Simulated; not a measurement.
**C2H7N2Si: rigid torsion scan in Python**

Wanted for C2H7N2Si: a rigid torsion scan. SMILES: N=C[CH]N[SiH3].

All numbers are computed with the Python package of the program. Level of theory: PBE0+D3(BJ)/def2-SVP.

### 1 The structure

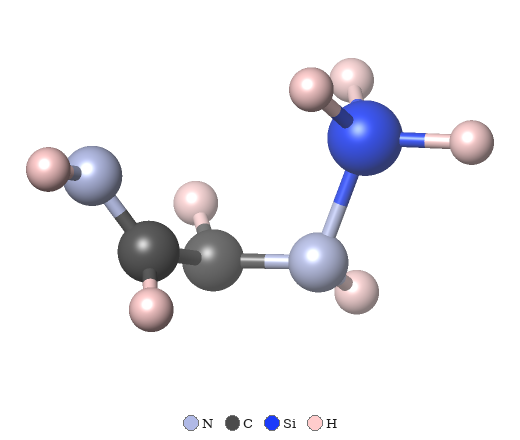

The structure that the script starts from, seen from a chosen angle (nitrogen light blue, carbon dark grey, silicon blue, hydrogen pink).

The script holds or builds the structure itself.

### 2 Script

The input, run_torsion.py:

```python
import dft as az
from ase import Atoms

BASIS_SET = "def2-SVP"
FUNCTIONAL = "pbe0"
VDW = "d3bj"
FORCE_TOL = 0.02

atoms = Atoms(["N", "C", "C", "N", "Si", "H", "H", "H", "H", "H", "H", "H"], positions=[
    (-2.0138, 0.8765, -0.5755),
    (-1.5701, 0.2309, 0.4402),
    (-0.6928, -0.9688, 0.2511),
    (0.6274, -0.7516, 0.8409),
    (1.6925, 0.1507, -0.2972),
    (-2.6092, 1.7076, -0.4484),
    (-1.8124, 0.5628, 1.4455),
    (-0.6419, -1.3077, -0.8094),
    (1.0605, -1.6932, 0.9716),
    (3.021, 0.3201, 0.3094),
    (1.8255, -0.6012, -1.5543),
    (1.1133, 1.4739, -0.5739),
])

first = (
    az.Crystal.molecule_from_ase(atoms).calculation()
    .basis(gaussian=BASIS_SET)
    .functional(FUNCTIONAL, dispersion=VDW)
    .spin("collinear", total=1)
    .accuracy("medium")
    .relax(force_tolerance=FORCE_TOL, max_steps=80)
)
atoms.positions = first.run().report["positions_ang"]

start = atoms.get_dihedral(2, 3, 4, 9)
energies = {}
for turn in range(0, 121, 15):
    turned = atoms.copy()
    turned.set_dihedral(2, 3, 4, 9, start + turn, indices=[4, 9, 10, 11])
    model = (
        az.Crystal.molecule_from_ase(turned).calculation()
        .basis(gaussian=BASIS_SET)
        .functional(FUNCTIONAL, dispersion=VDW)
        .spin("collinear", total=1)
        .accuracy("medium")
    )
    energies[round((start + turn) % 360)] = model.run().report["free_energy_ev"]
floor = min(energies.values())
print("dihedral C2-N3-Si4-H9 (deg)   E - E(min) (kJ/mol)")
for angle, e in sorted(energies.items()):
    print(f"{angle:8d} {96.485332 * (e - floor):14.3f}  " + "#" * int(30 * (e - floor) / max(max(energies.values()) - floor, 1e-9)))
```

### 3 What the engine is handed

The package turns the script's settings into the engine's input (first run):

```yaml
crystal:
  periodic: [false, false, false]
  atoms:
    - { symbol: "N", position_ang: [-2.0138, 0.8765, -0.5755] }
    - { symbol: C, position_ang: [-1.5701, 0.2309, 0.4402] }
    - { symbol: C, position_ang: [-0.6928, -0.9688, 0.2511] }
    - { symbol: "N", position_ang: [0.6274, -0.7516, 0.8409] }
    - { symbol: Si, position_ang: [1.6925, 0.1507, -0.2972] }
    - { symbol: H, position_ang: [-2.6092, 1.7076, -0.4484] }
    - { symbol: H, position_ang: [-1.8124, 0.5628, 1.4455] }
    - { symbol: H, position_ang: [-0.6419, -1.3077, -0.8094] }
    - { symbol: H, position_ang: [1.0605, -1.6932, 0.9716] }
    - { symbol: H, position_ang: [3.021, 0.3201, 0.3094] }
    - { symbol: H, position_ang: [1.8255, -0.6012, -1.5543] }
    - { symbol: H, position_ang: [1.1133, 1.4739, -0.5739] }
accuracy: medium
basis:
  gaussian:
    orbitals: def2-SVP
hamiltonian:
  xc: pbe0
  dispersion: d3bj
magnetization:
  spin_polarized: true
  initial_magnetization: 1.0
relax:
  f_tol: 0.02
  max_steps: 80
```

### 4 Running it

On the command line:

```
$ python run_torsion.py
```

The program printed:

```text
dihedral C2-N3-Si4-H9 (deg)   E - E(min) (kJ/mol)
     179          0.000
     194          1.954  ###
     209          7.294  ############
     224         13.608  #######################
     239         17.484  ##############################
     254         16.669  ############################
     269         12.327  #####################
     284          7.533  ############
     299          4.990  ########
```

It took 3.3 min on 1 thread of Arm Neoverse V2, shared host; peak memory 0.4 GiB.

### 5 The relaxation of run 0, step by step

Relaxation path:

```csv
step,E - E(step 1) (eV),largest force component (eV/Å)
1,0.0000,2.4709
2,-0.4039,1.2391
3,-0.6378,1.2139
4,-0.7986,0.7104
5,-0.9119,0.6569
6,-1.0072,0.6372
7,-1.1019,0.3524
8,-1.1651,0.2314
9,-1.2051,0.2626
10,-1.2333,0.7829
11,-1.2887,0.2684
12,-1.3335,0.2228
13,-1.3539,0.2759
14,-1.3594,0.4418
15,-1.3798,0.0679
16,-1.3805,0.0342
17,-1.3805,0.0388
18,-1.3807,0.0087
```

Step 1 is the start. Step 17 was tried and not accepted.

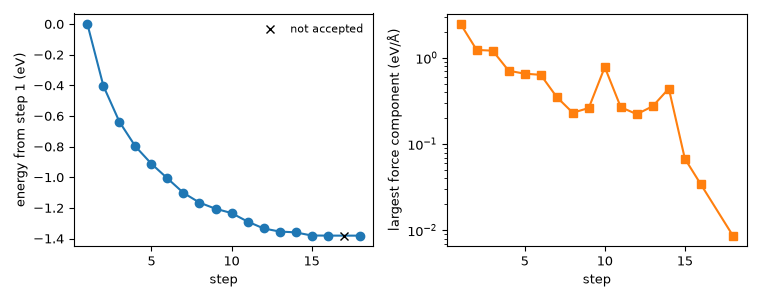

Energy and largest force along the relaxation.

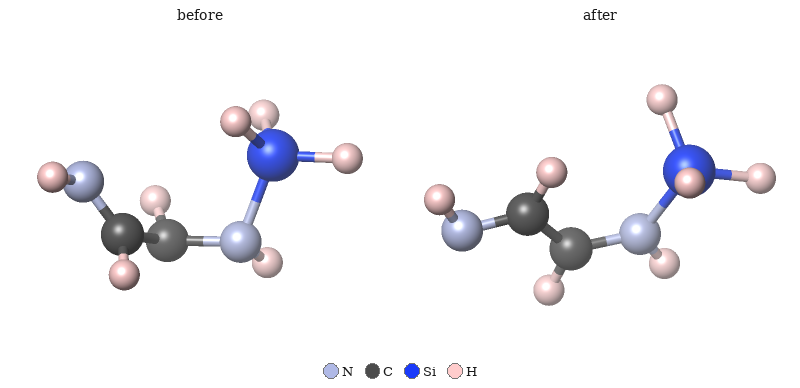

Before and after, at one scale.

Before: Bond lengths: N1–C2 1.283 Å, C2–C3 1.498 Å, C3–N4 1.462 Å, N4–Si5 1.801 Å, N1–H6 1.030 Å, C2–H7 1.086 Å, C3–H8 1.114 Å, N4–H9 1.045 Å, Si5–H10 1.470 Å, Si5–H11 1.471 Å, Si5–H12 1.471 Å. Angles (14 of 16 angles, heavy atoms first): N1–C2–C3 120.4°, C2–C3–N4 111.0°, C3–N4–Si5 110.7°, N1–C2–H7 120.1°, C3–C2–H7 119.5°, C2–N1–H6 120.5°, C2–C3–H8 113.0°, N4–C3–H8 112.8°, C3–N4–H9 106.9°, Si5–N4–H9 106.6°, N4–Si5–H10 109.4°, N4–Si5–H11 109.7°, N4–Si5–H12 109.7°, H10–Si5–H11 109.3°.

After: Bond lengths: N1–C2 1.308 Å, C2–C3 1.403 Å, C3–N4 1.372 Å, N4–Si5 1.758 Å, N1–H6 1.023 Å, C2–H7 1.110 Å, C3–H8 1.093 Å, N4–H9 1.012 Å, Si5–H10 1.490 Å, Si5–H11 1.494 Å, Si5–H12 1.493 Å. Angles (14 of 16 angles, heavy atoms first): N1–C2–C3 121.4°, C2–C3–N4 124.1°, C3–N4–Si5 127.7°, N1–C2–H7 122.3°, C3–C2–H7 116.3°, C2–N1–H6 109.5°, C2–C3–H8 118.2°, N4–C3–H8 117.7°, C3–N4–H9 114.8°, Si5–N4–H9 117.5°, N4–Si5–H10 104.8°, N4–Si5–H11 111.5°, N4–Si5–H12 111.4°, H10–Si5–H11 110.4°.

Run 0 is this relaxation; the runs after it count from 1.

### 6 What each run gave

From the records of these 9 runs:

| run | turn (°) | energy from run 1 (eV) | <S²> | SCF cycles | CPU time (s) |
| --- | --- | --- | --- | --- | --- |
| 1 | 0 | 0.0000 | 0.77 | 22 | 6.1 |
| 2 | 15 | 0.0203 | 0.77 | 22 | 6.3 |
| 3 | 30 | 0.0756 | 0.77 | 22 | 6.6 |
| 4 | 45 | 0.1410 | 0.77 | 23 | 6.4 |
| 5 | 60 | 0.1812 | 0.77 | 22 | 6.7 |
| 6 | 75 | 0.1728 | 0.77 | 22 | 6.3 |
| 7 | 90 | 0.1278 | 0.77 | 22 | 6.6 |
| 8 | 105 | 0.0781 | 0.77 | 22 | 6.5 |
| 9 | 120 | 0.0517 | 0.77 | 22 | 6.3 |

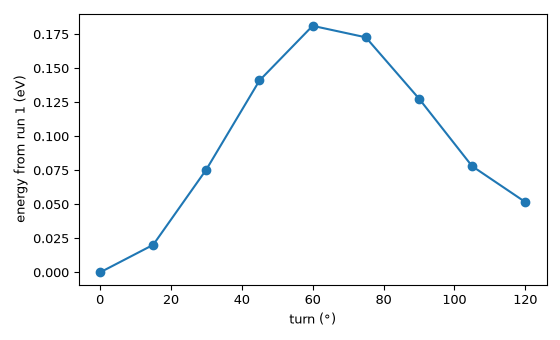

Energy against turn; lines join the points.

### 7 Summary of results

| quantity | value |
| --- | --- |
| runs compared | 9 |
| range of energy | 0.181 eV |
| lowest point, turn (°) | 0 |

What this shows: The lowest point lies at a turn of 0°, the highest 0.181 eV (17.5 kJ/mol) above it at 60°. The grid can miss the true lowest and highest points, and the rest of the molecule is held rigid. Run 0: The relaxation took 16 moves; the largest shift is 2.236 Å, of atom 7 (H). So large a move can change the bonding: the results belong to the relaxed structure. What to keep in mind:
- The scan is rigid and the energies are electronic, in a modest basis. With rigid groups the curve can differ much from the relaxed path, the start wasn't checked as a minimum of this torsion, and equivalent turns needn't return to the same energy.
- The species is open-shell (spin multiplicity 2).
